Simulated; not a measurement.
Single-point calculation of Nb$_{2}$N

- system: Nb$_{2}$N (slab, 6 atoms in the cell)
- method: DFT, PBE, dispersion d3bj, plane waves, PAW, PAW set soft_1, no spin polarisation

Figures and captions count atoms from 1; the log counts them from 0 in places.

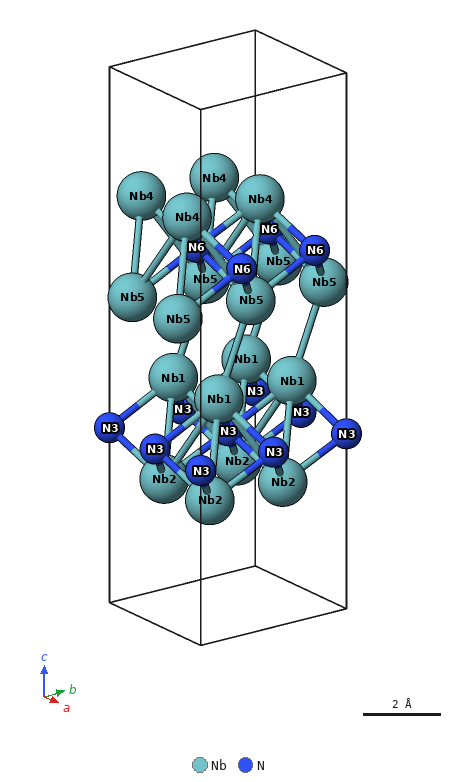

The structure as given in the input (ball-and-stick view of the 2 × 2 repeat of the cell, with the vacuum cut short, seen slightly off an axis; atoms are numbered from 1 in the order of the input). An atom can appear more than once, as a periodic image.

### Key numbers

| quantity | value |
| --- | --- |
| outcome | converged |
| electrons treated | 62 |
| free energy | −18981.3229 eV |
| Fermi energy | 5.569 eV |
| gap on the k-point mesh | none (metallic) |
| largest force (length of the vector) | 0.931 eV/Å |
| hardware | 1 thread of Intel Xeon (Granite Rapids), 32 GiB of memory available, shared host |
| wall time | 20 s |
| peak memory | 0.55 GiB |

### Notes

Settings chosen away from the usual ones: scf.occupations.width removed; scf.occupations.method set to tetrahedron_uncorrected (from gaussian); basis.ecutwfc removed.

### Input file
```yaml
crystal:
  lattice:
    - [3.1149508251, 0.0, 0.0]
    - [-1.5574754126, 2.6976265461, 0.0]
    - [0.0, 0.0, 22.0289403215]
  atoms:
    - { symbol: Nb, position: [0.3333333333, 0.6666666667, 0.3105397314] }
    - { symbol: Nb, position: [0.6666666666, 0.3333333333, 0.2042767348] }
    - { symbol: "N", position: [0.0, 0.0, 0.2563229869] }
    - { symbol: Nb, position: [0.1666666666, 1.3333333333, 0.5326578203] }
    - { symbol: Nb, position: [0.5, 1.0, 0.4263951289] }
    - { symbol: "N", position: [-0.1666666666, 0.6666666667, 0.4806120326] }
kpoints:
  mp_grid: { grid: [12, 12, 1] }
hamiltonian:
  xc: pbe
  pseudopotentials: { kind: paw, paw: { folder: soft_1 } }
  dispersion: d3bj
scf:
  occupations: { method: tetrahedron_uncorrected }
output:
  forces: true
  eigenvalues: true
efield:
  axis: 3
  dipole_correction: true
  ramp_width: 0.04
```

Command:
```bash
dft run input.yaml --threads 1 --pin off --max-ram 3072MiB --backend cpu --events-out ev --progress --plain --runs-dir out
```

### Log
```
Engine: dft, x86_64-unknown-linux-gnu
Pseudopotentials: kind: paw
Pseudopotential: Nb, paw, valence charge 13, recommended cutoff 420 eV (normal), [file]
Pseudopotential: N, paw, valence charge 5, recommended cutoff 420 eV (normal), [file]
Functional definition: PBE
  parameter kappa = 0.804
  parameter beta = 0.06672455060314922
  exchange = pbe_x(kappa = kappa, mu = beta*pi^2/3)
  correlation = pbe_c(beta = beta)
Crystal: 6 atoms, lattice volume = 185.109 Å³
Basis set: ecut = 420 eV, 3577 PW (Γ), exchange–correlation on 48×48×300 points (8 copies of the dense FFT grid, shifted against one another)
Bands: 38, of which v1, the nominal top of the filled ones, is band 31 counted from 1 (30 counted from 0)
Symmetry: 2 space group operations
k-points: 43 of 144 (time reversal used)
Non-local potential: Nb, projectors of the file, l = 0: 3, l = 1: 2, l = 2: 2, l = 3: 1
Non-local potential: N, projectors of the file, l = 0: 2, l = 1: 2, l = 2: 1
PAW form: soft (Blöchl's): semilocal exchange-correlation on the pseudo side does not see the compensation charge
PAW one-centre angular grid: Nb, 590 points (default); XC on 64 Gauss nodes
PAW one-centre angular grid: N, 110 points (default); XC on 64 Gauss nodes
Initial density: superposition of atomic densities (neutral atoms: chi_scale 0, normalization atom)
Initial wavefunctions: pseudopotential atomic-orbital guess
Functional: x = pbe(κ = 0.804, μ = 0.2195149727645171), c = pbe(β = 0.06672455060314922)
SCF iter   1: F=—  HF=-18989.598066 eV  |F-HF|=—  |Δ(HF+E_count)|=         —  Δρ=1.09e-1  dr2=4.65e1  ethr=3.10e-3  p=0.000 e·Å  D=2.46e-7 V/Å  ΔV_dip=-0.00 eV  dr2_dipole=7.77e-8  V_vac-E_F(+/−)=5.89/5.89 eV  ⟨swp⟩=9.0  Hψ=8355  notcnv=0
efield: sawtooth ramp at fractional position 0.8485 (placed from the atoms, in the widest stretch of the axis that holds none; the zero of the levels goes with the place), width 0.0400; the density the first Hamiltonian is built on has a dipole p = 0.000 e·Å; the dipole correction subtracts the counter field D = 2.46e-7 V/Å, which shifts the + side's vacuum level by -0.00 eV against the − side's; the planar-averaged density in the ramp window peaks in size at 2.4e-6 e/Å³
preconditioner: auto → none  [metal: no gap  n_scr=14 (ndim 8)  ℏωp=14.9 eV  f_vac=0.484  sad-step TF]
SCF iter   2: F=—  HF=-18982.087183 eV  |F-HF|=—  |Δ(HF+E_count)|=    7.51e0  Δρ=3.81e-2  dr2=2.87e0  ethr=3.10e-3  p=0.000 e·Å  D=4.28e-7 V/Å  ΔV_dip=-0.00 eV  dr2_dipole=3.16e-10  V_vac-E_F(+/−)=6.38/6.38 eV  ⟨swp⟩=4.1  Hψ=4404  notcnv=0  defer=63  κ⁻¹=1.0e0(r=1)
SCF iter   3: F=—  HF=-18981.811505 eV  |F-HF|=—  |Δ(HF+E_count)|=   2.76e-1  Δρ=2.04e-2  dr2=6.71e0  ethr=3.10e-3  p=-0.000 e·Å  D=-6.25e-6 V/Å  ΔV_dip=0.00 eV  dr2_dipole=3.53e-6  V_vac-E_F(+/−)=3.53/3.53 eV  ⟨swp⟩=4.1  Hψ=3561  notcnv=0  defer=63  κ⁻¹=2.1e-1(r=2)
SCF iter   4: F=—  HF=-18982.734118 eV  |F-HF|=—  |Δ(HF+E_count)|=   9.23e-1  Δρ=4.19e-2  dr2=4.33e1  ethr=3.10e-3  p=0.001 e·Å  D=4.90e-4 V/Å  ΔV_dip=-0.01 eV  dr2_dipole=4.54e-3  V_vac-E_F(+/−)=5.57/5.58 eV  ⟨swp⟩=4.6  Hψ=3427  notcnv=0  defer=65  κ⁻¹=4.0e-2(r=3)
SCF iter   5: F=—  HF=-18981.409345 eV  |F-HF|=—  |Δ(HF+E_count)|=    1.32e0  Δρ=1.20e-2  dr2=1.34e0  ethr=3.10e-3  p=-0.007 e·Å  D=-7.23e-3 V/Å  ΔV_dip=0.16 eV  dr2_dipole=2.24e-1  V_vac-E_F(+/−)=5.36/5.20 eV  ⟨swp⟩=3.4  Hψ=2952  notcnv=0  defer=67  κ⁻¹=3.4e-3(r=4)
SCF iter   6: F=—  HF=-18984.744828 eV  |F-HF|=—  |Δ(HF+E_count)|=    3.34e0  Δρ=6.12e-2  dr2=2.78e2  ethr=2.16e-3  p=0.149 e·Å  D=1.46e-1 V/Å  ΔV_dip=-3.21 eV  dr2_dipole=1.79e2  V_vac-E_F(+/−)=3.25/6.47 eV  ⟨swp⟩=4.2  Hψ=2964  notcnv=0  defer=92  κ⁻¹=6.0e-4(r=5)
SCF iter   7: F=—  HF=-18981.329174 eV  |F-HF|=—  |Δ(HF+E_count)|=    3.42e0  Δρ=4.33e-3  dr2=1.04e-1  ethr=2.16e-3  p=-0.003 e·Å  D=-2.65e-3 V/Å  ΔV_dip=0.06 eV  dr2_dipole=1.73e-2  V_vac-E_F(+/−)=4.83/4.77 eV  ⟨swp⟩=3.4  Hψ=2763  notcnv=0  defer=68  κ⁻¹=2.2e-5(r=6)
SCF iter   8: F=—  HF=-18981.327222 eV  |F-HF|=—  |Δ(HF+E_count)|=   1.95e-3  Δρ=2.37e-3  dr2=7.92e-2  ethr=1.68e-4  p=0.003 e·Å  D=3.31e-3 V/Å  ΔV_dip=-0.07 eV  dr2_dipole=4.78e-3  V_vac-E_F(+/−)=4.72/4.79 eV  ⟨swp⟩=2.8  Hψ=2784  notcnv=0  defer=66  κ⁻¹=2.0e-5(r=7)
SCF iter   9: F=—  HF=-18981.324120 eV  |F-HF|=—  |Δ(HF+E_count)|=   3.10e-3  Δρ=1.37e-3  dr2=1.56e-2  ethr=1.28e-4  p=-0.002 e·Å  D=-2.44e-3 V/Å  ΔV_dip=0.05 eV  dr2_dipole=3.76e-3  V_vac-E_F(+/−)=4.77/4.72 eV  ⟨swp⟩=2.8  Hψ=2203  notcnv=0  defer=66  κ⁻¹=4.2e-6(r=8)
SCF iter  10: F=—  HF=-18981.323125 eV  |F-HF|=—  |Δ(HF+E_count)|=   9.95e-4  Δρ=3.64e-4  dr2=1.00e-3  ethr=2.52e-5  p=-0.001 e·Å  D=-9.53e-4 V/Å  ΔV_dip=0.02 eV  dr2_dipole=5.87e-4  V_vac-E_F(+/−)=4.74/4.72 eV  ⟨swp⟩=2.7  Hψ=2338  notcnv=0  defer=66  κ⁻¹=6.0e-7(r=8)
SCF iter  11: F=—  HF=-18981.323085 eV  |F-HF|=—  |Δ(HF+E_count)|=   3.93e-5  Δρ=2.43e-4  dr2=2.72e-4  ethr=1.62e-6  p=0.001 e·Å  D=5.66e-4 V/Å  ΔV_dip=-0.01 eV  dr2_dipole=2.44e-5  V_vac-E_F(+/−)=4.71/4.72 eV  ⟨swp⟩=3.1  Hψ=2862  notcnv=0  defer=66  κ⁻¹=2.9e-7(r=8)
SCF iter  12: F=—  HF=-18981.323066 eV  |F-HF|=—  |Δ(HF+E_count)|=   1.94e-5  Δρ=7.16e-5  dr2=1.22e-5  ethr=4.39e-7  p=-0.000 e·Å  D=-8.28e-5 V/Å  ΔV_dip=0.00 eV  dr2_dipole=4.60e-7  V_vac-E_F(+/−)=4.72/4.71 eV  ⟨swp⟩=2.9  Hψ=2505  notcnv=0  defer=66  κ⁻¹=2.4e-8(r=8)
SCF iter  13: F=—  HF=-18981.322911 eV  |F-HF|=—  |Δ(HF+E_count)|=   1.55e-4  Δρ=1.95e-5  dr2=6.14e-7  ethr=1.96e-8  p=0.000 e·Å  D=6.64e-7 V/Å  ΔV_dip=-0.00 eV  dr2_dipole=1.09e-7  V_vac-E_F(+/−)=4.71/4.71 eV  ⟨swp⟩=3.2  Hψ=2918  notcnv=0  defer=66  κ⁻¹=1.7e-9(r=8)
SCF iter  14: F=—  HF=-18981.322911 eV  |F-HF|=—  |Δ(HF+E_count)|=   1.42e-7  Δρ=6.16e-6  dr2=2.01e-7  ethr=9.90e-10  p=0.000 e·Å  D=5.71e-6 V/Å  ΔV_dip=-0.00 eV  dr2_dipole=2.07e-10  V_vac-E_F(+/−)=4.71/4.71 eV  ⟨swp⟩=3.5  Hψ=3402  notcnv=0  defer=66  κ⁻¹=3.2e-10(r=8)
SCF iter  15: F=-18981.322911 eV  HF=-18981.322911 eV  |F-HF|=8.17e-8  |Δ(HF+E_count)|=   1.22e-8  Δρ=3.44e-6  dr2=9.16e-8  ethr=1.61e-10  p=-0.000 e·Å  D=-6.00e-6 V/Å  ΔV_dip=0.00 eV  dr2_dipole=1.31e-9  V_vac-E_F(+/−)=4.71/4.71 eV  ⟨swp⟩=11.8  Hψ=7615  notcnv=0
SCF 1 converged in 15 iterations: F = -18981.322911 eV  dr2 = 9.16e-8
  greatest PAW one-centre occupation: 0.998 electrons in one spin orbital (limit 2), on the Nb atom at site 4 (counted from 0), in its partial waves of l = 0
```

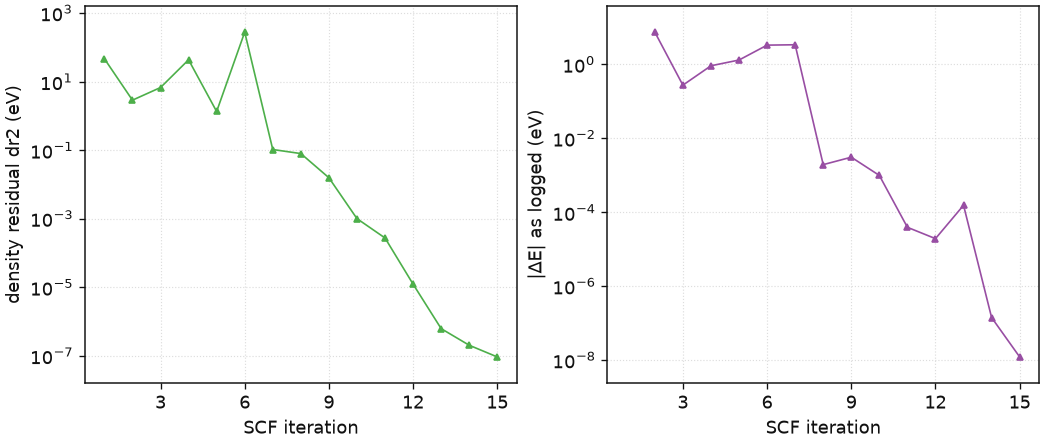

Convergence of the self-consistent field: density residual dr2 and size of the energy change against the SCF iteration. The residual falls unevenly and jumps up by a factor of two or more 3 times on the way down.

```
SCF converged after 15 iterations
Stability not checked: this state was not tested for a lower state beside it, because the mixer in use, unlike msr1, does not test its closes by its own steps (another_mixer; see scf.mixing.algorithm and scf.lower_state_search)
Free energy (F): -18981.322911 eV
Harris-Foulkes:  -18981.322911 eV  (|F-HF|=8.17e-8)
Internal energy: -18981.322911 eV  (E = F + TS)
E sigma→0 (E₀):  -18981.322911 eV
Fermi energy:    5.568614 eV
Dipole field:    D = -0.000057 V/Å  (p = -0.000058 e·Å, saw-weighted, corrected)
Work function:   Φ+ = 4.7135 eV   Φ− = 4.7122 eV
Levels:          The Fermi level and band energies are counted from a zero that moves with the ramp; work functions are not
--- Per-component energies (eV) ---
  E_band       = -1012.903024
  E_kinetic    = 1749.891701
  E_local      = -53109.469085  (includes V_loc(G=0)·N_el)
  E_nonlocal   = 446.413105
  E_hartree    = 25680.914732
  E_xc         = -781.115304
  E_vxc        = -952.546469  (∫ρ·V_xc dr)
  E_paw        = -12583.471245  (= ΣΔE_a)
  E_vpaw       = -509.002406  (= ΣTr[D̂ρ^β])
  E_aug_tail   = 0.001880  (compensation charges beyond the density's cutoff)
  E_efield     = 0.000000  (sawtooth field / dipole correction)
  E_vefield    = 0.000000  (∫n·V_field dr)
  E_ewald      = 19618.087822
  E_disp       = -2.576517  (pairwise vdW)
  E_smearing   = -0.000000  (= −TS)
  E_closure    = 0.000000  (closes the sum)
  Σ components = -18981.322911   (vs F -18981.322911, Δ=0.00e0)
--- Forces (eV/Å), atoms counted from 1 ---
  atom   1  Nb     0.00000000    -0.92892407     0.05618618
  atom   2  Nb    -0.00000000     0.11444012    -0.01738209
  atom   3  N      0.00000000    -0.44202527    -0.01668661
  atom   4  Nb     0.00000000    -0.11444272     0.01745988
  atom   5  Nb    -0.00000000     0.92893424    -0.05613745
  atom   6  N     -0.00000000     0.44201615     0.01661742
  max |Σ_I F_I| component: 5.73e-5 eV/Å
--- Band table (eV; the first three rows and the last of 43) ---
  k-point 0: bands = ["-49.8769", "-49.8625", "-49.7269", "-49.6407", "-26.5755", "-26.3445", "-25.7906", "-25.5968", "-25.5959", "-25.5888", "-25.5805", "-25.5117", "-25.5054", "-25.4820", "-25.4642", "-25.2936", "-10.7397", "-10.6649", "-2.0285", "-1.8642", "-0.5245", "-0.5040", "-0.4920", "-0.4770", "2.8294", "4.0972", "4.3094", "4.6909", "4.8464", "4.9283", "4.9330", "4.9387", "4.9898", "6.5041", "6.5341", "6.5507", "6.7058", "7.1307"]
  k-point 1: bands = ["-49.8696", "-49.8558", "-49.7225", "-49.6367", "-26.5594", "-26.3367", "-25.8078", "-25.6487", "-25.6406", "-25.6158", "-25.5972", "-25.5451", "-25.5125", "-25.5095", "-25.4678", "-25.2970", "-10.7016", "-10.6366", "-1.8773", "-1.7143", "-0.6846", "-0.6089", "-0.4940", "-0.4518", "2.9626", "4.1387", "4.2256", "4.4664", "4.6638", "4.8021", "4.8531", "5.1158", "5.1418", "5.9763", "6.3287", "6.6098", "6.8227", "7.3223"]
  k-point 2: bands = ["-49.8495", "-49.8376", "-49.7106", "-49.6257", "-26.5173", "-26.3192", "-25.8904", "-25.7946", "-25.7316", "-25.6636", "-25.6441", "-25.6403", "-25.5901", "-25.5244", "-25.4806", "-25.3040", "-10.6107", "-10.5699", "-1.5192", "-1.3419", "-1.0128", "-0.8401", "-0.4236", "-0.3998", "3.0457", "3.6486", "3.7982", "4.2656", "4.4948", "4.7564", "5.0947", "5.4082", "5.5576", "6.0019", "6.3705", "6.5138", "6.8986", "7.3038"]
  k-point 42: bands = ["-49.7634", "-49.7611", "-49.6676", "-49.5787", "-26.4083", "-26.3221", "-26.2372", "-26.1570", "-26.0650", "-26.0271", "-25.8739", "-25.7949", "-25.7797", "-25.7095", "-25.6260", "-25.3234", "-10.4104", "-10.3975", "-1.2735", "-1.1992", "-0.8870", "-0.6802", "-0.2571", "-0.2100", "3.0412", "3.1120", "3.5935", "4.1478", "4.2956", "4.8383", "5.4012", "6.1284", "6.7074", "7.2090", "7.3255", "7.9902", "8.0342", "8.3486"]
```

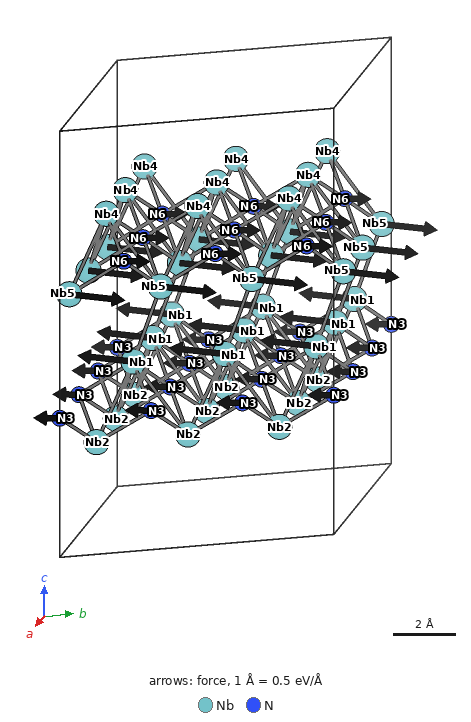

Forces on the atoms as black arrows (ball-and-stick view of the 3 × 3 repeat of the cell, with the vacuum cut short, seen slightly off an axis; atoms are numbered from 1 in the order of the input). The largest act on Nb1, Nb5 (0.93 eV/Å); N3, N6 (0.44 eV/Å). The geometry is not a stationary point of this energy.

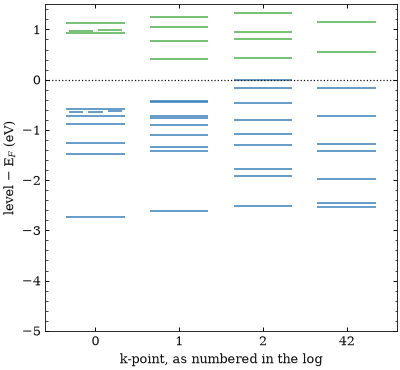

Kohn–Sham levels near the Fermi level (dotted) at the few k-points that the log prints; levels within 0.02 eV of each other stand side by side. The system is metallic on the full mesh.
